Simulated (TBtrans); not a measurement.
# Eigenchannels: Al chain with one bond drawn out by 0.8 Å

The transmission of an Al chain with one bond drawn out by 0.8 Å is taken apart here into eigenchannels, independent ways through the junction (PBE in SIESTA and TBtrans, DZP basis). They are numbered by size at each energy, so that one number can stand for different waves at different energies. The atoms stand where they were built, without relaxation. Both spins are treated alike.

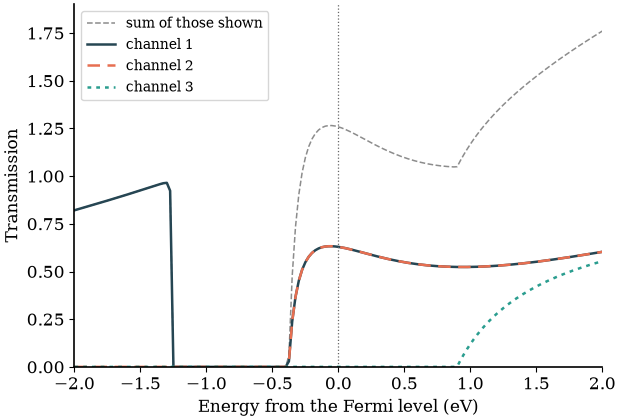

At the Fermi level channel 1, channel 2 and channel 3 pass 0.63, 0.63 and 0.00 of an electron wave for each spin. In this window channel 2 passes more than a tenth only from −0.35 eV on. The leads are straight, evenly spaced chains, which a free chain of such atoms needn't be.

Values given without a source come from calculations.

Run time: 5.2 s on 1 thread of Intel Xeon Platinum 8259CL at 2.50GHz (Skylake/Cascade Lake), shared host (TBtrans, transmission, PBE, Al, 12 atoms, k-mesh 1×1×2, basis DZP, transverse mesh 1×1). The earlier runs whose files it reads are not counted.
